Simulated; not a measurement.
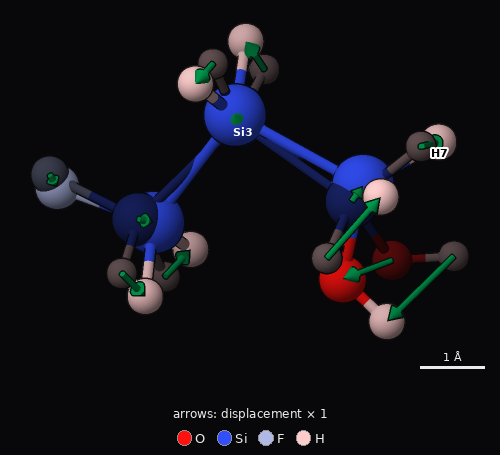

This is a relaxation of Si₃H₇OF (coarse preliminary run). The starting structure is drawn faded, the final one solid; green arrows show the displacements, at their true length. The two geometries are superimposed by the best rigid fit.

Style: ball-and-stick. Shown from a free direction.

The start comes from a force field.

The calculation used an electronic-structure code, RKS PBE-D4/def2-SVP. Set-up: force threshold 0.03 eV/Å; at most 200 steps.

### Which element moves most?

Hydrogen: up to 1.58 Å, against 0.96 Å for oxygen.

### What happened in the run?

The atom that moves furthest after the best rigid fit is an H atom (1.58 Å). By element the largest moves are H 1.58 Å, O 0.96 Å, Si 0.32 Å, F 0.28 Å. Among the contacts that change: H–Si 1.435 → 1.511 Å, Si–Si 2.290 → 2.357 Å, H–Si 1.446 → 1.501 Å, F–Si 1.607 → 1.649 Å. Bond angles that change, for instance: O–Si–Si 111.9° → 100.1°, Si–O–H 110.5° → 116.3°, O–Si–H 106.7° → 111.8°. Among other motions, groups turn about Si–Si by about 60°, O–Si by about 45°. The energy falls by 8.17 kcal/mol in 28 accepted moves (30 points after the start). The largest force component goes from 1.8 to 0.026 eV/Å. The line search rejected the trial steps at points 8, 23 of the run, counted from 0. The forces were under the threshold at step 18 (counted from 0), but the run went on from there.

Timing: the run behind this (12 atoms in its input) took 35 s of wall time on 4 threads of Arm Neoverse V2. Launch command: `dft run in.yaml --threads 4 --pin off --events-out ev --progress --plain --max-ram 10444MiB`. The host was shared, so the time is rough. The program was a development build.
